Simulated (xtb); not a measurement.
# the pair SiH2O2···SiHF at GFN0-xTB

Aim: the energy difference between two shapes of the pair SiH2O2···SiHF at GFN0-xTB, from 2 runs. 

The calculation is run with xtb 6.7.1.

2 further runs of the same task are left out: 2 set aside as unsound or not needed.

### 1 Starting point

The species is Si2H3O2F (8 atoms), meant as a singlet with charge 0. Geometry: optimised at GFN2-xTB.

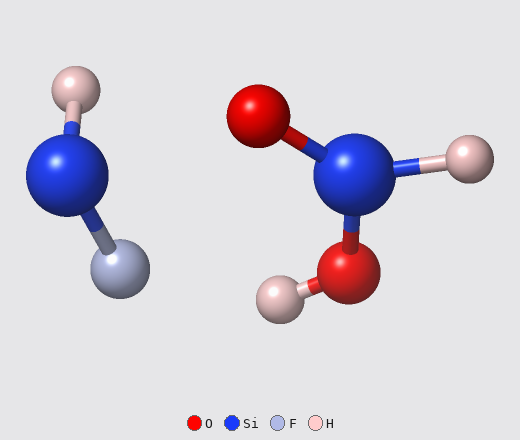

Viewed from a chosen angle; oxygen red, silicon blue, fluorine light blue, hydrogen pink.

### 2 Energy and gradient at GFN0-xTB

Input file mol.xyz:

```xyz
8
start
O     -0.75316000     0.65981000     1.32951000
Si     0.73597000     0.08242000     1.22447000
O      1.43115000    -0.35382000    -0.04656000
Si     0.18520000    -0.15852000    -2.25841000
F     -1.16376000     0.42805000    -1.44205000
H     -1.30659000     0.75628000     0.54980000
H      1.18361000     0.08370000     2.58951000
H     -0.22032000    -1.55503000    -2.00217000
```

The run is started by

```sh
xtb --gfn 0 -c 0 --grad --parallel 1 -- mol.xyz | tee mol.out
```

What it wrote:

```text
* xtb version 6.7.1
[...]
          :  # basis functions                  38          :
[...]
          :  # electrons                        30          :
[...]
 Zeroth order Hamiltonian       ...        0 min,  0.000 sec ( 15.713%)
[...]
         ::                     SUMMARY                     ::
         :::::::::::::::::::::::::::::::::::::::::::::::::::::
         :: total energy             -15.618256102531 Eh    ::
         :: gradient norm              0.049620962123 Eh/a0 ::
         :: HOMO-LUMO gap              1.474048644547 eV    ::
         ::.................................................::
         :: H0 energy                -15.479692011086 Eh    ::
         :: repulsion energy           0.103347289128 Eh    ::
         :: electrostat energy        -0.239678334603 Eh    ::
         :: -> Gsolv                   0.000000000000 Eh    ::
         ::    -> Gsasa                0.000000000000 Eh    ::
         ::    -> Gshift               0.000000000000 Eh    ::
         :: dispersion energy         -0.002233045970 Eh    ::
         :: short-range corr.         -0.000000000000 Eh    ::
         :: add. restraining           0.000000000000 Eh    ::
         :: total charge              -0.000000000000 e     ::
         :::::::::::::::::::::::::::::::::::::::::::::::::::::
[...]
        15        2.0000           -0.3572285              -9.7207 (HOMO)
        16                         -0.3030582              -8.2466 (LUMO)
[...]
     #   Z          covCN         q      C6AA      α(0)
     1   8          1.576    -0.748    28.843     7.261
     2  14          2.472     0.864   183.368    28.924
     3   8          0.820    -0.717    29.108     7.239
     4  14          1.669     0.581   204.352    29.682
     5   9          0.703    -0.294    12.317     4.044
     6   1          0.810     0.413     0.460     1.065
     7   1          0.924    -0.059     4.309     3.246
     8   1          0.914    -0.040     3.855     3.071
[...]
     #   Z sym  total        # sym  WBO       # sym  WBO       # sym  WBO
 ---------------------------------------------------------------------------
     1   8      2.333 --     2      1.308     6      0.958
     2  14      3.940 --     3      1.682     1      1.308     7      0.915
     3   8      1.917 --     2      1.682     4      0.166
     4  14      2.197 --     5      1.018     8      0.983     3      0.166
     5   9      1.094 --     4      1.018
     6   1      1.021 --     1      0.958
     7   1      0.956 --     2      0.915
     8   1      1.001 --     4      0.983
 ---------------------------------------------------------------------------
[...]
          | TOTAL ENERGY              -15.618256102531 Eh   |
          | GRADIENT NORM               0.049620962123 Eh/α |
          | HOMO-LUMO GAP               1.474048644547 eV   |
           -------------------------------------------------
[...]
```

Standard error:

```text
normal termination of xtb
```

Run time: 0.023 s. Hardware: 1 thread of Arm Neoverse V1, shared host.

### 3 The distorted shape, same level

Input file .CHRG:

```
0
```

Input file .UHF:

```
0
```

Input file start.xyz:

```xyz
8
FH3O2Si2
O     -0.441658     0.610983     1.882497
Si     1.047472     0.033593     1.777457
O      1.742652    -0.402647     0.506427
Si     0.185200    -0.158520    -2.258410
F     -1.163760     0.428050    -1.442050
H     -0.995088     0.707453     1.102787
H      1.495112     0.034873     3.142497
H     -0.220320    -1.555030    -2.002170
```

The run is started by

```sh
xtb start.xyz --grad --gfn 0 --parallel 1 > xtb.out 2> xtb.err
```

What it wrote, cut to the lines that bear on the results:

```text
* xtb version 6.7.1
[...]
          :  # basis functions                  38          :
[...]
          :  # electrons                        30          :
[...]
 Zeroth order Hamiltonian       ...        0 min,  0.000 sec ( 15.156%)
[...]
         ::                     SUMMARY                     ::
         :::::::::::::::::::::::::::::::::::::::::::::::::::::
         :: total energy             -15.621125231200 Eh    ::
         :: gradient norm              0.043312822695 Eh/a0 ::
         :: HOMO-LUMO gap              1.523671244194 eV    ::
         ::.................................................::
         :: H0 energy                -15.487874763298 Eh    ::
         :: repulsion energy           0.103332049705 Eh    ::
         :: electrostat energy        -0.234485351644 Eh    ::
         :: -> Gsolv                   0.000000000000 Eh    ::
         ::    -> Gsasa                0.000000000000 Eh    ::
         ::    -> Gshift               0.000000000000 Eh    ::
         :: dispersion energy         -0.002097165963 Eh    ::
         :: short-range corr.         -0.000000000000 Eh    ::
         :: add. restraining           0.000000000000 Eh    ::
         :: total charge               0.000000000000 e     ::
         :::::::::::::::::::::::::::::::::::::::::::::::::::::
[...]
        15        2.0000           -0.3623387              -9.8597 (HOMO)
        16                         -0.3063448              -8.3361 (LUMO)
[...]
     #   Z sym  total        # sym  WBO       # sym  WBO       # sym  WBO
 ---------------------------------------------------------------------------
     1   8      2.338 --     2      1.311     6      0.966
     2  14      3.980 --     3      1.736     1      1.311     7      0.916
     3   8      1.829 --     2      1.736
     4  14      2.066 --     5      1.039     8      0.989
     5   9      1.062 --     4      1.039
     6   1      0.992 --     1      0.966
     7   1      0.954 --     2      0.916
     8   1      1.002 --     4      0.989
 ---------------------------------------------------------------------------
[...]
          | TOTAL ENERGY              -15.621125231200 Eh   |
          | GRADIENT NORM               0.043312822695 Eh/α |
          | HOMO-LUMO GAP               1.523671244194 eV   |
           -------------------------------------------------
[...]
```

Standard error:

```text
normal termination of xtb
```

Run time: 0.022 s. Hardware: 1 thread of Arm Neoverse V1, shared host.

### 4 Outcome

At GFN0-xTB:

```
                                       quantity         value
                      first shape: total energy  -15.61826 Eh
                     first shape: dipole moment        3.19 D
                       first shape: HOMO energy      -9.72 eV
                       first shape: LUMO energy      -8.25 eV
                     first shape: HOMO–LUMO gap       1.47 eV
                 first shape: dispersion energy  -5.86 kJ/mol
          first shape: largest force on an atom    1.713 eV/Å
    first shape: mean polarisability (D4 model)    84.5 bohr³
                  distorted shape: total energy  -15.62113 Eh
                 distorted shape: dipole moment        2.46 D
                   distorted shape: HOMO energy      -9.86 eV
                   distorted shape: LUMO energy      -8.34 eV
                 distorted shape: HOMO–LUMO gap       1.52 eV
             distorted shape: dispersion energy  -5.51 kJ/mol
      distorted shape: largest force on an atom    1.498 eV/Å
distorted shape: mean polarisability (D4 model)    84.6 bohr³
         energy change with the atoms displaced     -0.078 eV
```

With the atoms displaced the energy falls by 0.08 eV (7.5 kJ/mol). The first shape isn't relaxed at this level, so the change isn't measured from a minimum. The largest force (first shape) is 1.71 eV/Å: the shape isn't a stationary point for this species at this level.
